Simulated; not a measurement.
# Two runs on Ag2SiO2

System: Ag2SiO2 (C2/m, 5 atoms in the cell).
Method of run A: DFT with PBE, PAW plane waves, no spin polarisation.

The structure is a generated one, with these elements put on the sites of a known structure type; it need not be a known phase. Text and figures count atoms from 1; the logs count them from 0 in places.

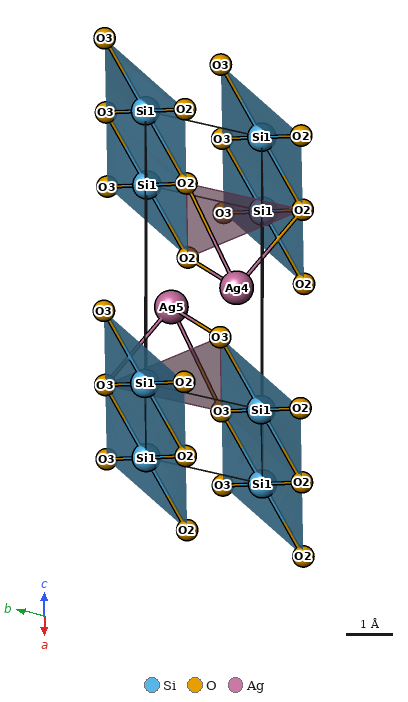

The structure (polyhedral view of the cell of the calculation, seen at an oblique angle; polyhedra are completed across the faces of the cell; atoms are numbered from 1 in the order of the input).

## The input, run A
```yaml
crystal:
  lattice:
    - [0.0, 2.971692, 0.0]
    - [2.573583, -1.485846, 0.0]
    - [-0.857854, 1.485846, -8.187011]
  atoms:
    - { symbol: Si, position: [0.0, 0.0, 0.0] }
    - { symbol: O, position: [0.3894, 0.6521, 0.8733] }
    - { symbol: O, position: [0.6106, 0.3479, 0.1267] }
    - { symbol: Ag, position: [0.7911, 0.22333, 0.64113] }
    - { symbol: Ag, position: [0.2089, 0.77667, 0.35887] }
  symmetry: { tolerance: 0.0003 }
kpoints:
  mp_grid: { grid: [7, 7, 7], shift: [0, 0, 0] }
magnetization:
  spin_polarized: false
scf:
  occupations: { method: cold, width: 0.0714 }
hamiltonian:
  pseudopotentials: { kind: paw }
  xc: pbe
basis:
  ecutwfc: 420
output:
  forces: true
  stress: true
  eigenvalues: true
  write_density: true
  write_potential: true
  elf: true
  volumetric_format: npy
```

Command:
```bash
dft run input.yaml --threads 1 --pin off --max-ram 2560MiB --backend cpu --events-out ev --progress --plain --runs-dir out
```

Hardware: 1 thread of Arm Neoverse V1, 24 GiB of memory available, shared host.

## Output, shortened to warnings, some set-up lines, iterations and results (run A)
```
Basis set: ecut = 420 eV, 1197 PW (Γ), exchange–correlation on 40×40×120 points (8 copies of the dense FFT grid, shifted against one another)
Symmetry: 4 space group operations
k-points: 100 of 343
Initial density: superposition of atomic densities (neutral atoms: chi_scale 0, normalization atom), corrected by the library's trained network
[...]
SCF iter   1: F=—  HF=-16950.794258 eV  |F-HF|=—  |Δ(HF+E_count)|=         —  Δρ=5.00e-3  dr2=9.72e-2  ethr=1.77e-3  ⟨swp⟩=5.7  Hψ=13760  notcnv=0  defer=7
SCF iter   2: F=—  HF=-16950.783698 eV  |F-HF|=—  |Δ(HF+E_count)|=   1.06e-2  S|Δr|=    0.00e0  Δρ=2.98e-3  dr2=3.99e-2  ethr=1.80e-4  ⟨swp⟩=1.0  Hψ=4101  notcnv=0  defer=11
SCF iter   3: F=—  HF=-16950.775801 eV  |F-HF|=—  |Δ(HF+E_count)|=   7.90e-3  S|Δr|=    0.00e0  Δρ=9.33e-4  dr2=1.51e-3  ethr=7.38e-5  ⟨swp⟩=2.1  Hψ=4489  notcnv=0  defer=11
SCF iter   4: F=—  HF=-16950.775374 eV  |F-HF|=—  |Δ(HF+E_count)|=   4.27e-4  S|Δr|=    0.00e0  Δρ=3.90e-4  dr2=1.01e-4  ethr=2.80e-6  ⟨swp⟩=2.5  Hψ=5482  notcnv=0  defer=101
SCF iter   5: F=—  HF=-16950.775359 eV  |F-HF|=—  |Δ(HF+E_count)|=   1.53e-5  S|Δr|=    0.00e0  Δρ=1.38e-4  dr2=1.43e-5  ethr=1.87e-7  ⟨swp⟩=2.1  Hψ=5465  notcnv=0  defer=101
SCF iter   6: F=—  HF=-16950.775365 eV  |F-HF|=—  |Δ(HF+E_count)|=   6.44e-6  S|Δr|=    0.00e0  Δρ=4.42e-5  dr2=1.72e-6  ethr=2.65e-8  ⟨swp⟩=2.0  Hψ=4337  notcnv=0  defer=102
SCF iter   7: F=—  HF=-16950.775365 eV  |F-HF|=—  |Δ(HF+E_count)|=   1.74e-7  S|Δr|=    0.00e0  Δρ=1.40e-5  dr2=1.34e-7  ethr=3.19e-9  ⟨swp⟩=2.1  Hψ=4832  notcnv=0  defer=102
SCF iter   8: F=-16950.775365 eV  HF=-16950.775365 eV  |F-HF|=2.35e-9  |Δ(HF+E_count)|=   5.27e-9  S|Δr|=    0.00e0  Δρ=4.09e-6  dr2=1.04e-8  ethr=1.85e-10  ⟨swp⟩=11.4  …
SCF 1 converged in 8 iterations: F = -16950.775365 eV  dr2 = 1.04e-8
SCF converged after 8 iterations
Stability not checked: this state was not tested for a lower state beside it, because cold or Methfessel-Paxton smearing, or corrected tetrahedra, fill the levels in a way that the test cannot read (fill_not_monotonic; see scf.lower_state_search)
Free energy (F): -16950.775365 eV
Harris-Foulkes:  -16950.775365 eV  (|F-HF|=2.35e-9)
Internal energy: -16950.775405 eV  (E = F + TS)
E sigma→0 (E₀):  -16950.775378 eV
Entropy (-TS):   0.000040 eV (0.008 meV/atom)
Fermi energy:    15.006712 eV
Step filling:    the computed levels leave a gap of 0.0029 eV = 0.0 smearing widths at the electron count; against every level under it full and every level over it empty, smearing changes F+E_penalty+E_count by -0.243 meV and its σ→0 estimate by -0.256 meV
--- Per-component energies (eV) ---
  E_band       = -500.788743
  E_kinetic    = 1448.428841
  E_local      = -6457.659090  (includes V_loc(G=0)·N_el)
  E_nonlocal   = 280.110333
  E_hartree    = 2916.156864
  E_xc         = -572.604764
  E_vxc        = -705.260573  (∫ρ·V_xc dr)
  E_paw        = -8633.346153  (= ΣΔE_a)
  E_vpaw       = -898.727677  (= ΣTr[D̂ρ^β])
  E_aug_tail   = 0.005341  (compensation charges beyond the density's cutoff)
  E_ewald      = -5931.866777
  E_smearing   = 0.000040  (= −TS)
  E_closure    = -0.000000  (closes the sum)
  Σ components = -16950.775365   (vs F -16950.775365, Δ=0.00e0)
--- Forces (eV/Å), atoms counted from 1 ---
  atom   1  Si     0.00000000    -0.00000000     0.00000000
  atom   2  O     -0.07264740    -0.00000000    -3.09053989
  atom   3  O      0.07264740     0.00000000     3.09053989
  atom   4  Ag    -0.03715735     0.00000000     1.70383217
  atom   5  Ag     0.03715735    -0.00000000    -1.70383217
  max |Σ_I F_I| component: 1.58e-30 eV/Å
--- Stress (GPa, compression-positive) ---
       -5.469224       0.000000      -0.434350
        0.000000      -7.781742       0.000000
       -0.434348       0.000000       6.722248
  P = ⅓ Tr σ = -2.1762 GPa (-21.762 kbar)
```

For run B the input was changed thus:
```diff
-  ecutwfc: 420
+  ecutwfc: "800 eV"
```

Predict how the results change.

The free energy of run B is 3.3 meV per atom lower, which measures how much it depends on this numerical setting. More plane waves can only lower the energy of a fixed Hamiltonian, so the higher cutoff gives the lower value. The number of SCF iterations is the same. The plane waves at Γ go from 1197 to 3199. On the same kind of shared host run B took about 2.5 times as long.

## Output, shortened to warnings, some set-up lines, iterations and results (run B)
```
Basis set: ecut = 800 eV, 3199 PW (Γ), exchange–correlation on 60×60×160 points (8 copies of the dense FFT grid, shifted against one another)
Symmetry: 4 space group operations
k-points: 100 of 343
Initial density: superposition of atomic densities (neutral atoms: chi_scale 0, normalization atom), corrected by the library's trained network
[...]
SCF iter   1: F=—  HF=-16950.810945 eV  |F-HF|=—  |Δ(HF+E_count)|=         —  Δρ=4.95e-3  dr2=9.66e-2  ethr=1.77e-3  ⟨swp⟩=5.7  Hψ=13840  notcnv=0  defer=6
SCF iter   2: F=—  HF=-16950.800442 eV  |F-HF|=—  |Δ(HF+E_count)|=   1.05e-2  S|Δr|=    0.00e0  Δρ=3.00e-3  dr2=3.99e-2  ethr=1.79e-4  ⟨swp⟩=1.0  Hψ=4101  notcnv=0  defer=11
SCF iter   3: F=—  HF=-16950.792476 eV  |F-HF|=—  |Δ(HF+E_count)|=   7.97e-3  S|Δr|=    0.00e0  Δρ=9.22e-4  dr2=1.41e-3  ethr=7.39e-5  ⟨swp⟩=2.1  Hψ=4490  notcnv=0  defer=11
SCF iter   4: F=—  HF=-16950.792061 eV  |F-HF|=—  |Δ(HF+E_count)|=   4.15e-4  S|Δr|=    0.00e0  Δρ=3.53e-4  dr2=8.77e-5  ethr=2.60e-6  ⟨swp⟩=2.6  Hψ=5577  notcnv=0  defer=111
SCF iter   5: F=—  HF=-16950.792057 eV  |F-HF|=—  |Δ(HF+E_count)|=   3.78e-6  S|Δr|=    0.00e0  Δρ=1.36e-4  dr2=1.28e-5  ethr=1.62e-7  ⟨swp⟩=2.3  Hψ=5339  notcnv=0  defer=112
SCF iter   6: F=—  HF=-16950.792055 eV  |F-HF|=—  |Δ(HF+E_count)|=   2.22e-6  S|Δr|=    0.00e0  Δρ=4.35e-5  dr2=1.65e-6  ethr=2.36e-8  ⟨swp⟩=2.7  Hψ=5499  notcnv=0  defer=112
SCF iter   7: F=—  HF=-16950.792055 eV  |F-HF|=—  |Δ(HF+E_count)|=   1.52e-7  S|Δr|=    0.00e0  Δρ=1.58e-5  dr2=1.69e-7  ethr=3.05e-9  ⟨swp⟩=2.2  Hψ=4779  notcnv=0  defer=112
SCF iter   8: F=-16950.792055 eV  HF=-16950.792055 eV  |F-HF|=2.85e-9  |Δ(HF+E_count)|=   1.21e-8  S|Δr|=    0.00e0  Δρ=4.61e-6  dr2=1.23e-8  ethr=1.85e-10  ⟨swp⟩=12.0  …
SCF 1 converged in 8 iterations: F = -16950.792055 eV  dr2 = 1.23e-8
SCF converged after 8 iterations
Stability not checked: this state was not tested for a lower state beside it, because cold or Methfessel-Paxton smearing, or corrected tetrahedra, fill the levels in a way that the test cannot read (fill_not_monotonic; see scf.lower_state_search)
Free energy (F): -16950.792055 eV
Harris-Foulkes:  -16950.792055 eV  (|F-HF|=2.85e-9)
Internal energy: -16950.792093 eV  (E = F + TS)
E sigma→0 (E₀):  -16950.792068 eV
Entropy (-TS):   0.000039 eV (0.008 meV/atom)
Fermi energy:    15.006668 eV
Step filling:    the computed levels leave a gap of 0.0029 eV = 0.0 smearing widths at the electron count; against every level under it full and every level over it empty, smearing changes F+E_penalty+E_count by -0.244 meV and its σ→0 estimate by -0.257 meV
--- Per-component energies (eV) ---
  E_band       = -500.845260
  E_kinetic    = 1448.405236
  E_local      = -6457.737671  (includes V_loc(G=0)·N_el)
  E_nonlocal   = 280.238894
  E_hartree    = 2916.227915
  E_xc         = -572.578736
  E_vxc        = -705.227379  (∫ρ·V_xc dr)
  E_paw        = -8633.481245  (= ΣΔE_a)
  E_vpaw       = -898.981945  (= ΣTr[D̂ρ^β])
  E_aug_tail   = 0.000292  (compensation charges beyond the density's cutoff)
  E_ewald      = -5931.866777
  E_smearing   = 0.000039  (= −TS)
  E_closure    = 0.000000  (closes the sum)
  Σ components = -16950.792055   (vs F -16950.792055, Δ=0.00e0)
--- Forces (eV/Å), atoms counted from 1 ---
  atom   1  Si     0.00000000    -0.00000000     0.00000000
  atom   2  O     -0.07209697    -0.00000000    -3.09312501
  atom   3  O      0.07209697     0.00000000     3.09312501
  atom   4  Ag    -0.03715546     0.00000000     1.70425727
  atom   5  Ag     0.03715546    -0.00000000    -1.70425727
  max |Σ_I F_I| component: 1.58e-30 eV/Å
--- Stress (GPa, compression-positive) ---
       -5.461404       0.000000      -0.432518
        0.000000      -7.772737       0.000000
       -0.432517       0.000000       6.713729
  P = ⅓ Tr σ = -2.1735 GPa (-21.735 kbar)
```

## The two runs side by side

| quantity | run A | run B |
| --- | --- | --- |
| outcome | converged | converged |
| free energy per atom (eV) | −3390.1551 | −3390.1584 |
| pressure (GPa) | −2.18 | −2.17 |
| largest force (eV/Å) | 3.091 | 3.094 |
| SCF iterations | 8 | 8 |
| irreducible k-points | 100 | 100 |
| plane waves at Γ | 1197 | 3199 |
| wall time (shared host) | 14 s | 36 s |
